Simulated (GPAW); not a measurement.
# Eigenchannels: C chain with one atom pushed 0.3 Å aside at constant bond length

The transmission of a C chain with one atom pushed 0.3 Å aside at constant bond length is taken apart here into eigenchannels, independent ways through the junction (RPBE in GPAW, DZP basis). They are numbered by size at each energy, so that one number can stand for different waves at different energies. The atoms stand where they were built, without relaxation. Both spins are treated alike.

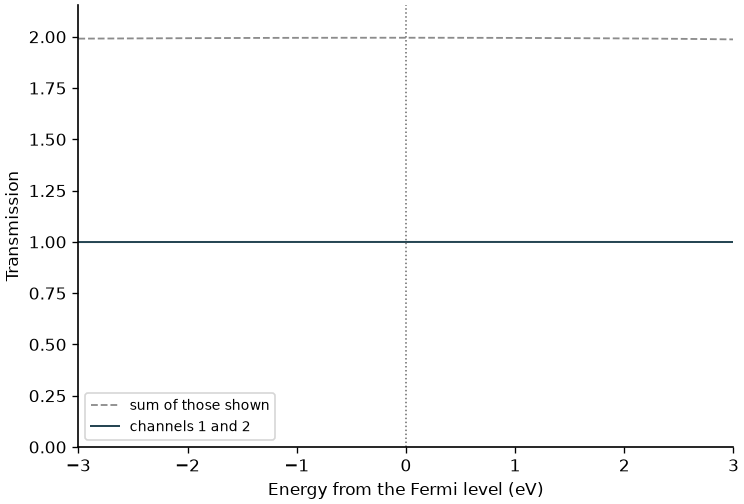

At the Fermi level channel 1, channel 2 and channel 3 pass 1.00, 1.00 and 0.00 of an electron wave for each spin. The leads are straight, evenly spaced chains, which a free chain of such atoms needn't be.

Unless a measurement is named, the values are calculated.

The run (GPAW, transmission, RPBE, LCAO, C, 13 atoms, k-mesh 1×1×5, basis dzp, transverse mesh 1×1) took 33 s on 1 thread of Arm Neoverse N1, shared host.
